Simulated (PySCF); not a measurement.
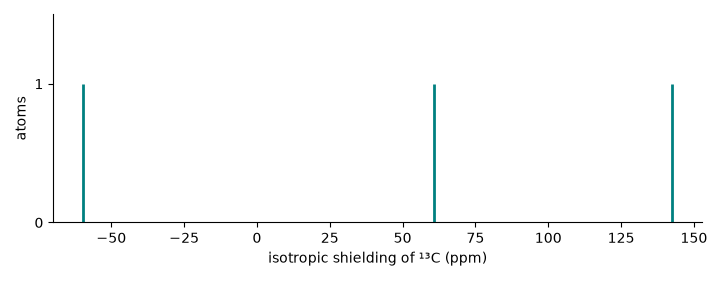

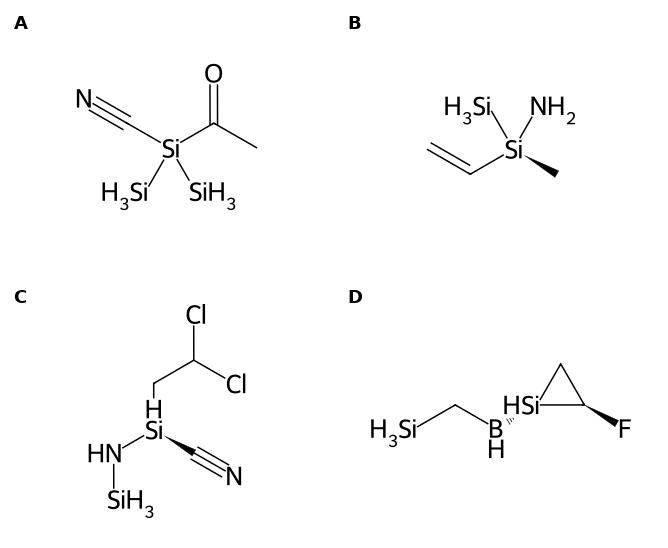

The sticks are computed shieldings of one of the molecules, for one fixed geometry (GFN2-xTB) with near-equal lines merged to their mean. Low shielding means a high chemical shift. Method: GIAO PBE0/pcSseg-1 NMR shielding, non-relativistic, gas phase (PySCF 2.14.0).

**Match the spectrum to a structure.**

A, `CC(=O)[Si]([SiH3])([SiH3])C#N`. Its 3 C atoms give lines at −59.8, 60.7, 142.6 ppm.

The geometry is semi-empirical. Around B, Si such bond lengths and angles can be off by a tenth of an ångström or more and by several degrees, and values that hang on the shape move with them.

Time and hardware: 4 timed runs behind this (PBE0/pcSseg-1 NMR shielding; inputs of 17 atoms) took 44 s to 1.8 min of wall time each, on one thread of Arm Neoverse N1. The hosts were shared with other jobs, which can slow a run.
